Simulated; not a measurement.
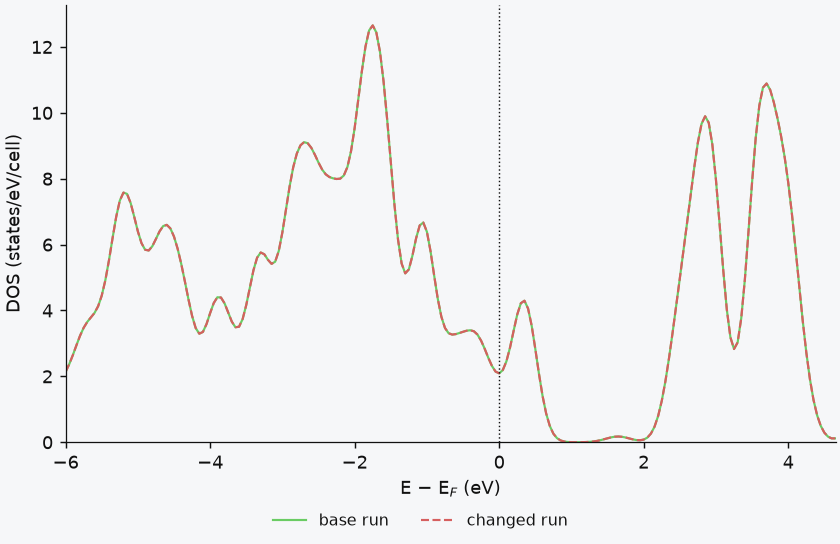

Densities of states of two runs on Be2SnBr6, space group Fm-3m, 9 atoms in the cell, each from its own Fermi level, built from the levels of each run's k mesh with Gaussians 0.4 eV wide, which blur the band edges.

Input of the base run:

```
crystal:
  lattice:
    - [0.0, 4.771487, 4.771487]
    - [4.771487, 0.0, 4.771487]
    - [4.771487, 4.771487, 0.0]
  atoms:
    - { symbol: Sn, position: [0.0, 0.0, 0.0] }
    - { symbol: Be, position: [0.25, 0.25, 0.25] }
    - { symbol: Be, position: [0.75, 0.75, 0.75] }
    - { symbol: Br, position: [0.755, 0.245, 0.245] }
    - { symbol: Br, position: [0.245, 0.755, 0.245] }
    - { symbol: Br, position: [0.245, 0.755, 0.755] }
    - { symbol: Br, position: [0.755, 0.245, 0.755] }
    - { symbol: Br, position: [0.245, 0.245, 0.755] }
    - { symbol: Br, position: [0.755, 0.755, 0.245] }
  symmetry: { tolerance: 0.0003 }
kpoints:
  mp_grid: { grid: [3, 3, 3], shift: [0, 0, 0] }
magnetization:
  spin_polarized: false
scf:
  occupations: { method: fermi_dirac }
hamiltonian:
  pseudopotentials: { kind: paw }
  xc: pbe
basis:
  ecutwfc: 420
output:
  forces: true
  stress: true
  eigenvalues: true
```

Launched with:
```bash
dft run input.yaml --threads 1 --pin off --max-ram 2560MiB --backend cpu --events-out ev --progress --plain --runs-dir out
```

The second run changes scf.mixing.algorithm from the default to broyden and scf.mixing.beta from the default to 0.2.

**What do the changes do to the electronic structure?**

Almost nothing at this scale: the two curves lie nearly on top of each other. Both runs have no gap on their mesh. The free energy is unchanged within 0.1 meV an atom.

On the base run: The structure was built from a prototype or by substitution, so it need not be a known phase. The atoms aren't at rest in this cell (largest force 4.4 eV/Å), so the relaxed material can differ.

Cost: of two timed runs behind this (inputs of 9 atoms), the shorter took 2.6 s of wall time and the longer 3 s, on one thread of Arm Neoverse V2. The hosts were shared, so the times are rough. The program was a development build.
